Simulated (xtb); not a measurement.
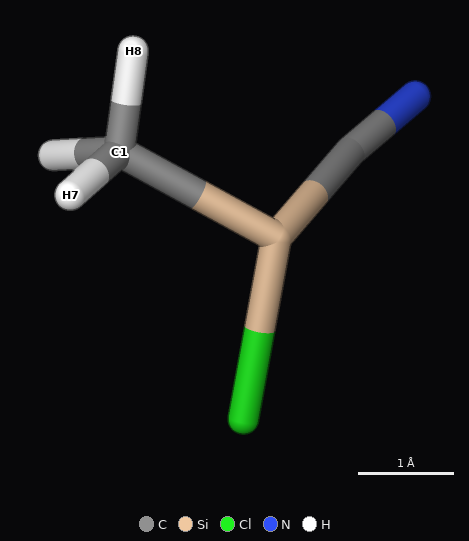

The structure as given in the input (stick view, seen at a tilt; atoms are numbered from 1 in the order of the input).

# Run report: C₂H₃ClNSi, frequency calculation

The run: frequency calculation of C₂H₃ClNSi, multiplicity 2, SMILES C[Si](Cl)C#N. Method and program: GFN1-xTB (xtb 6.7.1).

The geometry was optimised with GFN1-xTB.

Input file (struc.xyz):
```
8
start
C     -0.713161    -0.538832     0.790428
Si     0.654138     0.687281     0.208614
Cl     2.489008    -0.092583     0.513848
C      0.406361     0.951821    -1.614552
N      0.249154     1.351099    -2.695100
H     -0.614417    -1.508329     0.288466
H     -0.655947    -0.733458     1.864892
H     -1.722936    -0.173999     0.587704
```

File .CHRG:
```
0
```

File .UHF:
```
1
```

File input.inp:
```
$hess
   sccacc=3
$end
```

Machine: 1 thread of Intel Xeon @ 2.50GHz (Skylake/Cascade Lake), 189 GiB of memory available, shared host.

Run as:
```bash
xtb struc.xyz -I input.inp --gfn 1 --hess > out.txt 2> xtb.err
```

Output:
```
* xtb version 6.7.1
   ID    Z sym.   atoms
    1    6 C      1, 4
    2   14 Si     2
    3   17 Cl     3
    4    7 N      5
    5    1 H      6-8

           -------------------------------------------------
          |                Calculation Setup                |
           -------------------------------------------------

          program call               : xtb struc.xyz -I input.inp --gfn 1 --hess
          coordinate file            : struc.xyz
          omp threads                :                     1

           -------------------------------------------------
          |                 G F N 1 - x T B                 |
           -------------------------------------------------

      * Hamiltonian:
        H0-scaling (s, p, d)           1.850000    2.250000    2.000000
        zeta-weighting                 0.000000
      * Dispersion:
        s8                             2.400000
        a1                             0.630000
        a2                             5.000000
        s9                             0.000000
      * Repulsion:
        kExp                           1.500000
        rExp                           1.000000
      * Coulomb:
        alpha                          2.000000
        third order                    atomic
        anisotropic                    false
      * Halogen bond correction:
        rad-scale                      1.300000
        damping                        0.440000

          ...................................................
          :                      SETUP                      :
          :.................................................:
          :  # basis functions                  38          :
          :  # atomic orbitals                  36          :
          :  # shells                           18          :
          :  # electrons                        27          :
          :  # halogen bonds                     1          :
          :  max. iterations                   250          :
          :  Hamiltonian                  GFN1-xTB          :
          :  restarted?                      false          :
          :  GBSA solvation                  false          :
          :  PC potential                    false          :
          :  electronic temp.          300.0000000     K    :
          :  accuracy                    1.0000000          :
          :  -> integral cutoff          0.2500000E+02      :
          :  -> integral neglect         0.1000000E-07      :
          :  -> SCF convergence          0.1000000E-05 Eh   :
          :  -> wf. convergence          0.2000000E-04 e    :
          :  Broyden damping             0.4000000          :
          :  net charge                          0          :
          :  unpaired electrons                  1          :
          ...................................................

 iter      E             dE          RMSdq      gap      omega  full diag
   1    -15.2419491 -0.152419E+02  0.794E+00    2.59       0.0  T
   2    -15.2625765 -0.206273E-01  0.468E+00    1.96       1.0  T
   3    -15.2393548  0.232217E-01  0.244E+00    2.43       1.0  T
   4    -15.2697780 -0.304232E-01  0.204E-01    2.16       1.0  T
   5    -15.2699487 -0.170647E-03  0.827E-02    2.13       1.0  T
   6    -15.2699584 -0.974235E-05  0.206E-02    2.14       1.7  T
   7    -15.2699608 -0.237643E-05  0.578E-03    2.13       6.1  T
   8    -15.2699608 -0.274454E-07  0.856E-04    2.13      41.3  T
   9    -15.2699608 -0.108115E-08  0.107E-04    2.13     330.3  T
  10    -15.2699608  0.114735E-10  0.554E-05    2.13     638.6  T

   *** convergence criteria satisfied after 10 iterations ***

         #    Occupation            Energy/Eh            Energy/eV
      -------------------------------------------------------------
         1        2.0000           -0.9266193             -25.2146
       ...           ...                  ...                  ...
         8        2.0000           -0.5007287             -13.6255
         9        2.0000           -0.4955688             -13.4851
        10        2.0000           -0.4887898             -13.3006
        11        2.0000           -0.4837439             -13.1633
        12        2.0000           -0.4741975             -12.9036
        13        2.0000           -0.4466108             -12.1529
        14        1.0000           -0.3388167              -9.2197 (HOMO)
        15                         -0.2604202              -7.0864 (LUMO)
        16                         -0.2575965              -7.0096
        17                         -0.1527321              -4.1561
        18                         -0.1435201              -3.9054
        19                         -0.1374027              -3.7389
       ...                                ...                  ...
        36                          1.2184775              33.1565
      -------------------------------------------------------------
                  HL-Gap            0.0783965 Eh            2.1333 eV
             Fermi-level           -0.3461661 Eh           -9.4197 eV

 SCC (total)                   0 d,  0 h,  0 min,  0.021 sec
 SCC setup                      ...        0 min,  0.000 sec (  0.979%)
 Dispersion                     ...        0 min,  0.000 sec (  0.264%)
 classical contributions        ...        0 min,  0.000 sec (  0.197%)
 integral evaluation            ...        0 min,  0.005 sec ( 23.357%)
 iterations                     ...        0 min,  0.007 sec ( 31.502%)
 molecular gradient             ...        0 min,  0.009 sec ( 41.399%)
 printout                       ...        0 min,  0.000 sec (  2.179%)

         :::::::::::::::::::::::::::::::::::::::::::::::::::::
         ::                     SUMMARY                     ::
         :::::::::::::::::::::::::::::::::::::::::::::::::::::
         :: total energy             -15.099230615904 Eh    ::
         :: gradient norm              0.000061848941 Eh/a0 ::
         :: HOMO-LUMO gap              2.133278150305 eV    ::
         ::.................................................::
         :: SCC energy               -15.269960814499 Eh    ::
         :: -> electrostatic           0.012531002714 Eh    ::
         :: repulsion energy           0.174010787012 Eh    ::
         :: dispersion energy         -0.003280588417 Eh    ::
         :: halogen bond corr.         0.000000000000 Eh    ::
         :: add. restraining           0.000000000000 Eh    ::
         :: total charge              -0.000000000000 e     ::
         :::::::::::::::::::::::::::::::::::::::::::::::::::::

           -------------------------------------------------
          |                Numerical Hessian                |
           -------------------------------------------------
step length          :   0.00500
SCC accuracy         :   3.00000
Hessian scale factor :   1.00000
frozen atoms in %    :   0.00000    0
RMS gradient         :   0.00006
estimated CPU  time      0.01 min

writing file <hessian>.

 projected vibrational frequencies (cm⁻¹)
eigval :       -0.00    -0.00     0.00     0.00     0.00     0.00
eigval :       91.78   116.54   136.72   167.25   297.74   326.35
eigval :      508.15   614.13   657.36   683.09   708.87  1296.03
eigval :     1429.90  1437.73  2183.06  2962.50  3005.57  3025.11
           -------------------------------------------------
          |                Property Printout                |
           -------------------------------------------------

    * Orbital Energies and Occupations

         #    Occupation            Energy/Eh            Energy/eV
      -------------------------------------------------------------
         1        2.0000           -0.9266193             -25.2146
         2        2.0000           -0.7337795             -19.9672
         3        2.0000           -0.6375202             -17.3478
         4        2.0000           -0.5982517             -16.2793
         5        2.0000           -0.5309821             -14.4488
         6        2.0000           -0.5233001             -14.2397
         7        2.0000           -0.5185419             -14.1102
         8        2.0000           -0.5007287             -13.6255
         9        2.0000           -0.4955688             -13.4851
        10        2.0000           -0.4887896             -13.3006
        11        2.0000           -0.4837437             -13.1633
        12        2.0000           -0.4741973             -12.9036
        13        2.0000           -0.4466106             -12.1529
        14        1.0000           -0.3388169              -9.2197 (HOMO)
        15                         -0.2604201              -7.0864 (LUMO)
        16                         -0.2575965              -7.0096
        17                         -0.1527322              -4.1561
        18                         -0.1435203              -3.9054
        19                         -0.1374026              -3.7389
        20                         -0.0951626              -2.5895
        21                         -0.0757707              -2.0618
        22                         -0.0676406              -1.8406
        23                         -0.0576376              -1.5684
        24                         -0.0557470              -1.5170
        25                         -0.0293941              -0.7999
       ...                                ...                  ...
        36                          1.2184775              33.1565
      -------------------------------------------------------------
                  HL-Gap            0.0783968 Eh            2.1333 eV
             Fermi-level           -0.3461661 Eh           -9.4197 eV

  Mulliken/CM5 charges         n(s)   n(p)   n(d)
     1C    -0.17043 -0.28081   1.017  3.154  0.000
     2Si    0.24500  0.11384   1.374  1.647  0.734
     3Cl   -0.06680 -0.02029   1.888  5.176  0.002
     4C     0.12143  0.27414   1.143  2.736  0.000
     5N    -0.28023 -0.39826   1.683  3.597  0.000
     6H     0.05550  0.10900   0.945  0.000  0.000
     7H     0.04638  0.09980   0.954  0.000  0.000
     8H     0.04916  0.10258   0.951  0.000  0.000

Wiberg/Mayer (AO) data.
largest (>0.10) Wiberg bond orders for each atom

 ---------------------------------------------------------------------------
     #   Z sym  total        # sym  WBO       # sym  WBO       # sym  WBO
 ---------------------------------------------------------------------------
     1   6 C    3.965 --     2 Si   1.031     8 H    0.950     7 H    0.947
                             6 H    0.938
     2  14 Si   3.868 --     3 Cl   1.455     4 C    1.047     1 C    1.031
                             5 N    0.190
     3  17 Cl   1.552 --     2 Si   1.455
     4   6 C    3.882 --     5 N    2.760     2 Si   1.047
     5   7 N    2.998 --     4 C    2.760     2 Si   0.190
     6   1 H    0.999 --     1 C    0.938
     7   1 H    1.007 --     1 C    0.947
     8   1 H    1.004 --     1 C    0.950
 ---------------------------------------------------------------------------

Topologies differ in total number of bonds
Writing topology from bond orders to xtbtopo.mol

 dipole moment from electron density (au)
     X       Y       Z
  -0.3928  -0.3516   1.5001  total (Debye):    4.042

           -------------------------------------------------
          |               Frequency Printout                |
           -------------------------------------------------
 projected vibrational frequencies (cm⁻¹)
eigval :       -0.00    -0.00     0.00     0.00     0.00     0.00
eigval :       91.78   116.54   136.72   167.25   297.74   326.35
eigval :      508.15   614.13   657.36   683.09   708.87  1296.03
eigval :     1429.90  1437.73  2183.06  2962.50  3005.57  3025.11
 reduced masses (amu)
   1: 15.61   2: 19.63   3: 22.17   4: 28.93   5: 26.02   6: 17.93   7: 19.85   8: 14.12
   9:  5.03  10: 18.19  11: 13.70  12: 14.37  13: 21.36  14: 22.89  15: 18.38  16:  4.59
  17:  6.83  18:  2.85  19:  1.58  20:  1.60  21: 12.90  22:  1.46  23:  1.82  24:  1.96
 IR intensities (km·mol⁻¹)
   1:  3.05   2:  0.28   3:  0.24   4:  0.88   5:  0.84   6:  1.47   7: 10.41   8:  8.94
Molecule has no symmetry elements
It seems to be the C1 point group
   9:  1.25  10: 12.81  11:  4.04  12:  6.37  13: 26.23  14: 76.69  15:170.35  16:127.12
  17:188.83  18: 20.94  19:  5.15  20:  4.71  21:181.90  22:  7.91  23:  6.77  24:  8.40
 Raman intensities (Ä⁴*amu⁻¹)
   1:  0.00   2:  0.00   3:  0.00   4:  0.00   5:  0.00   6:  0.00   7:  0.00   8:  0.00
   9:  0.00  10:  0.00  11:  0.00  12:  0.00  13:  0.00  14:  0.00  15:  0.00  16:  0.00
  17:  0.00  18:  0.00  19:  0.00  20:  0.00  21:  0.00  22:  0.00  23:  0.00  24:  0.00
 output can be read by thermo (or use thermo option).
 writing <g98.out> molden fake output.
 recommended (thermochemical) frequency scaling factor: 1.0
           -------------------------------------------------
          |             Thermodynamic Functions             |
           -------------------------------------------------

c1  symmetry found (for desy threshold:  0.10E+00) used in thermo

          ...................................................
          :                      SETUP                      :
          :.................................................:
          :  # frequencies                          18      :
          :  # imaginary freq.                       0      :
          :  linear?                             false      :
          :  only rotor calc.                    false      :
          :  symmetry                               c1      :
          :  rotational number                       1      :
          :  scaling factor                  1.0000000      :
          :  rotor cutoff                   50.0000000 cm⁻¹ :
          :  imag. cutoff                  -20.0000000 cm⁻¹ :
          :.................................................:

    mode    ω/cm⁻¹     T·S(HO)/kcal·mol⁻¹    T·S(FR)/kcal·mol⁻¹   T·S(vib)
   ------------------------------------------------------------------------
       1     91.78    -1.07981 ( 91.91%)    -0.87637 (  8.09%)    -1.06335
       2    116.54    -0.94126 ( 96.72%)    -0.80568 (  3.28%)    -0.93682
       3    136.72    -0.84950 ( 98.24%)    -0.75839 (  1.76%)    -0.84790
       4    167.25    -0.73530 ( 99.21%)    -0.69872 (  0.79%)    -0.73501
       5    297.74    -0.42623 ( 99.92%)    -0.52792 (  0.08%)    -0.42631
   ------------------------------------------------------------------------

   temp. (K)  partition function   enthalpy   heat capacity  entropy
                                   cal/mol     cal/K/mol   cal/K/mol   J/K/mol
 298.15  VIB   52.1                 2698.749     16.025     16.833
         ROT  0.229E+06              888.752      2.981     27.504
         INT  0.119E+08             3587.501     19.006     44.337
         TR   0.103E+28             1481.254      4.968     39.834
         TOT                        5068.7549    23.9737    84.1709   352.1709

       T/K    H(0)-H(T)+PV         H(T)/Eh          T*S/Eh         G(T)/Eh
   ------------------------------------------------------------------------
    298.15    0.807758E-02    0.528387E-01    0.399923E-01    0.128464E-01
   ------------------------------------------------------------------------

         :::::::::::::::::::::::::::::::::::::::::::::::::::::
         ::                  THERMODYNAMIC                  ::
         :::::::::::::::::::::::::::::::::::::::::::::::::::::
         :: total free energy         -15.086384178371 Eh   ::
         ::.................................................::
         :: total energy              -15.099230615923 Eh   ::
         :: zero point energy           0.044761160503 Eh   ::
         :: G(RRHO) w/o ZPVE           -0.031914722951 Eh   ::
         :: G(RRHO) contrib.            0.012846437552 Eh   ::
         :::::::::::::::::::::::::::::::::::::::::::::::::::::

           -------------------------------------------------
          | TOTAL ENERGY              -15.099230615923 Eh   |
          | TOTAL ENTHALPY            -15.046391880302 Eh   |
          | TOTAL FREE ENERGY         -15.086384178371 Eh   |
          | GRADIENT NORM               0.000061698069 Eh/α |
          | HOMO-LUMO GAP               2.133285895738 eV   |
           -------------------------------------------------

------------------------------------------------------------------------
------------------------------------------------------------------------
 total:
 *  cpu-time:     0 d,  0 h,  0 min,  0.768 sec
 * ratio c/w:     0.991 speedup
 SCF:
 *  cpu-time:     0 d,  0 h,  0 min,  0.020 sec
 * ratio c/w:     0.959 speedup
 analytical hessian:
 *  cpu-time:     0 d,  0 h,  0 min,  0.733 sec
 * ratio c/w:     0.992 speedup
```

File vibspectrum:
```
$vibrational spectrum
#  mode     symmetry     wave number   IR intensity    selection rules
#                         cm**(-1)      (km*mol⁻¹)        IR
     1                      -0.00         0.00000          -
     2                      -0.00         0.00000          -
     3                       0.00         0.00000          -
     4                       0.00         0.00000          -
     5                       0.00         0.00000          -
     6                       0.00         0.00000          -
     7        a             91.78        10.40690         YES
     8        a            116.54         8.94396         YES
     9        a            136.72         1.24609         YES
    10        a            167.25        12.81357         YES
    11        a            297.74         4.04306         YES
    12        a            326.35         6.36919         YES
    13        a            508.15        26.22986         YES
    14        a            614.13        76.69084         YES
    15        a            657.36       170.34691         YES
    16        a            683.09       127.12007         YES
    17        a            708.87       188.83219         YES
    18        a           1296.03        20.94038         YES
    19        a           1429.90         5.14817         YES
    20        a           1437.73         4.71397         YES
    21        a           2183.06       181.90290         YES
    22        a           2962.50         7.90530         YES
    23        a           3005.57         6.76777         YES
    24        a           3025.11         8.40193         YES
$end
```

Standard error:
```
normal termination of xtb
```

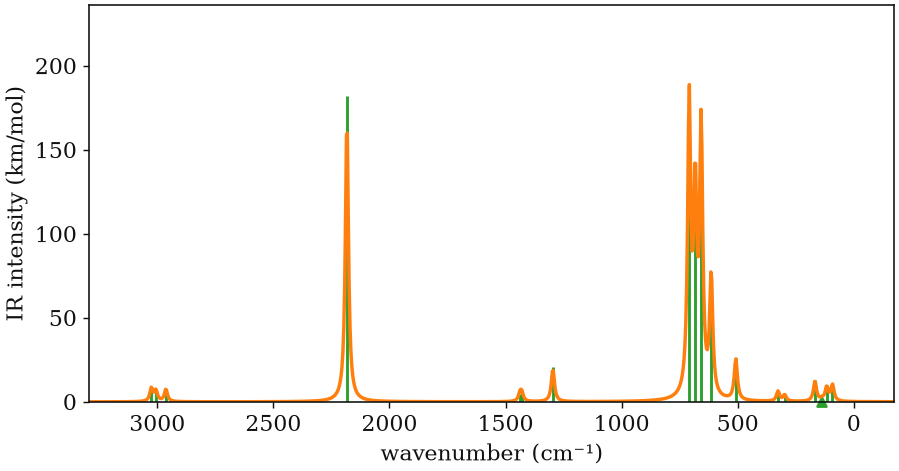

Harmonic infrared spectrum, unscaled: sticks (degenerate modes added up, dark ones marked on the axis) with a Lorentzian envelope of 16 cm⁻¹ full width, scaled to the tallest stick. 18 modes from 92 to 3025 cm⁻¹, none imaginary. The strongest line is at 709 cm⁻¹ (189 km/mol).

Summary:

| quantity | value |
| --- | --- |
| outcome | converged |
| electrons treated | 27 |
| total energy | −15.099231 hartree |
| dispersion energy | −0.003281 hartree |
| basis functions | 38 |
| zero-point energy | 0.044761 hartree |
| dipole moment | 4.04 D |
| wavenumbers, lowest and highest | 92 and 3025 cm⁻¹ |
| wall time | 0.84 s |
| peak memory | 0.071 GiB |

Notes:

Settings chosen away from the usual ones: method = gfn1-xtb; task = frequencies; x = {"hess_scc_accuracy": 3}; geo = {"prev": "A"}. These settings are looser than, or depart from, a standard set-up, so the numbers are not reference values for this system. The record of the run, not the program, notes: no spin polarisation: high-spin states lie too high.
